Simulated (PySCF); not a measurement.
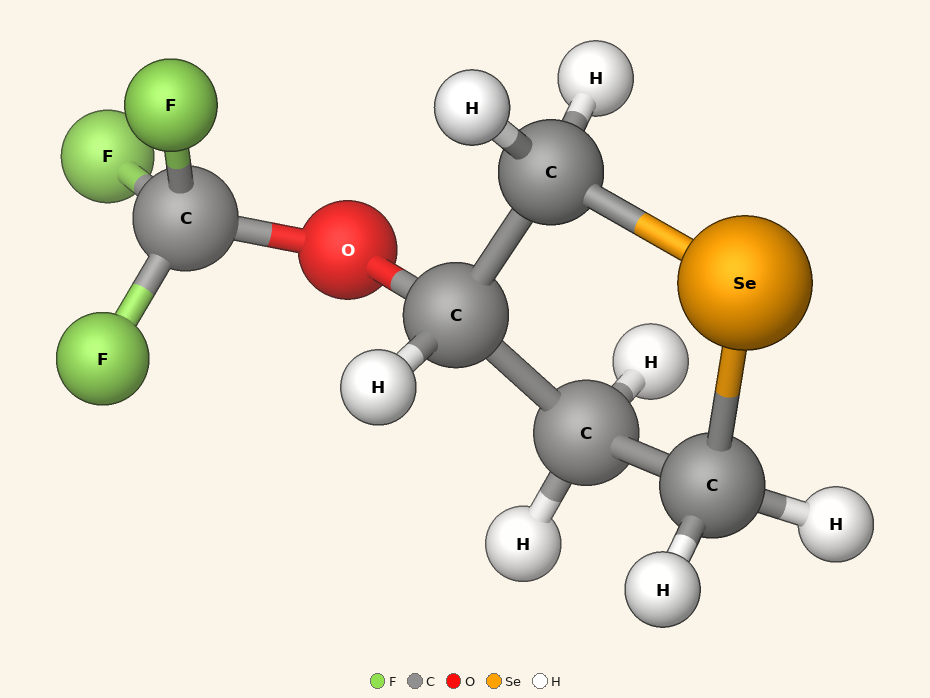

The picture shows a molecular structure as a ball-and-stick model. Every bond is drawn as one stick, whatever its order.

Give the formula.

Answer. C5H7F3OSe, 17 atoms: 5 carbon, 7 hydrogen, 3 fluorine, 1 oxygen and 1 selenium.

Give the symmetry (Schoenflies symbol).

Answer. C1.

Describe its rings.

Answer. Independent rings (smallest set): 1 of 5 members.

More results for the same structure follow; atom numbers are the same in all pictures, views and colours differ. Computed geometry: PBE0-D3(BJ)/def2-SVP optimisation. No frequency run is at hand to confirm it as a minimum.

### Electronic properties

No frequency run is at hand to confirm it as a minimum. Method: PBE0/pcSseg-1 in cyclohexane (IEF-PCM) (PySCF 2.14.0).

Predict the main results.

- dipole moment: 1.91 D
- HOMO energy (Kohn–Sham orbital): −6.31 eV
- LUMO energy (Kohn–Sham orbital): 0.07 eV
- HOMO–LUMO gap: 6.39 eV

### NMR shielding

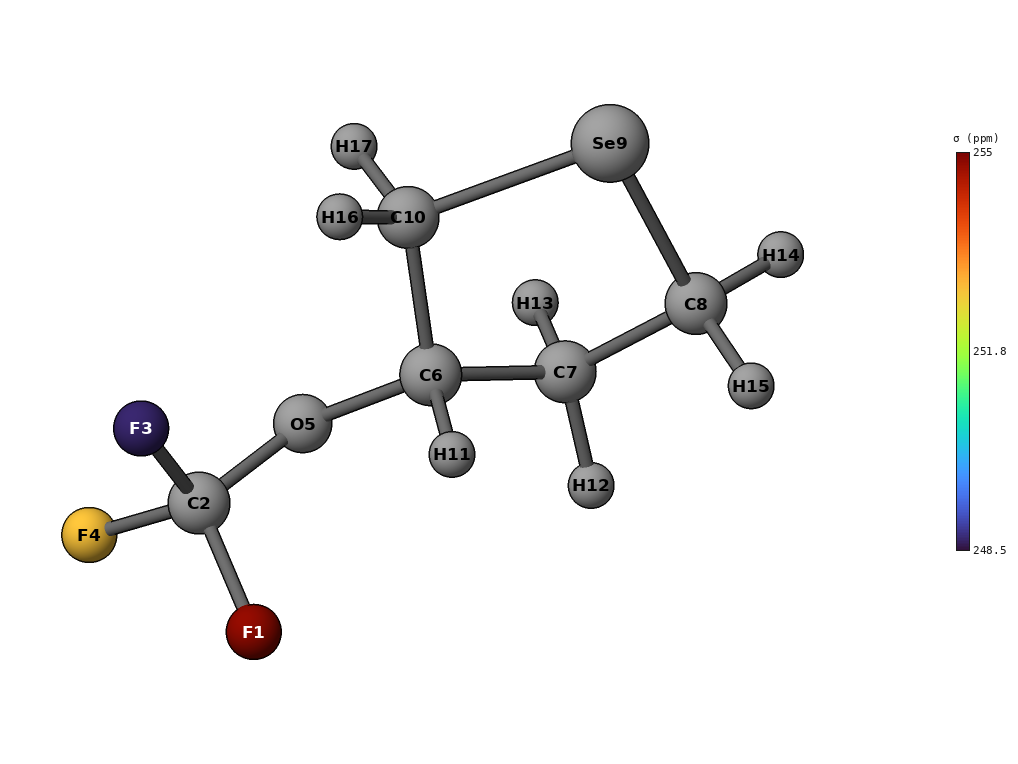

Atoms are coloured by their isotropic NMR shieldings (F only, the others grey). No frequency run is at hand to confirm it as a minimum. Method: GIAO PBE0/pcSseg-1 NMR shielding, non-relativistic, IEF-PCM methanol (PySCF 2.14.0).

Give the isotropic NMR shieldings of the F atoms atom by atom.

| atom | σ (ppm) |
| --- | --- |
| F1 | 254.8 |
| F3 | 248.7 |
| F4 | 252.8 |

### Ring current

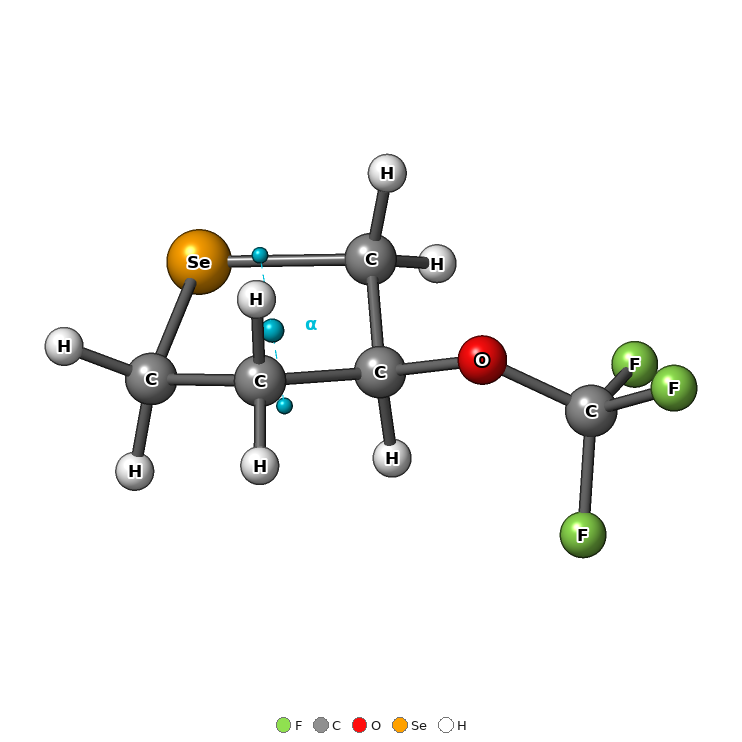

The small points mark where nucleus-independent chemical shifts (NICS) were computed: at the centre of each lettered ring and 1 Å above and below it. No frequency run is at hand to confirm it as a minimum. Properties computed with GIAO PBE0/pcSseg-1 NMR shielding, non-relativistic, IEF-PCM cyclohexane (PySCF 2.14.0).

Give NICS(0), NICS(1) and the out-of-plane component NICS(1)zz for each ring (means of the two sides).

```csv
ring,members,NICS(0),NICS(1),NICS(1)zz
α,C4Se,−9.3,−4.6,−1.6
```

Values in ppm.

What do the values say about the ring currents?

Answer. Ring α: weak, as in a non-aromatic ring. NICS is one index among several.

Wall times with 17 atoms in the input: PBE0/pcSseg-1 NMR shielding (2 runs), 52 s each; PBE0-D3(BJ)/def2-SVP geometry optimisation, 3.7 min. They ran on one thread of AMD EPYC 7R43. The times give a sense of scale, and aren't a controlled comparison. The hosts were shared with other jobs, which can slow a run.
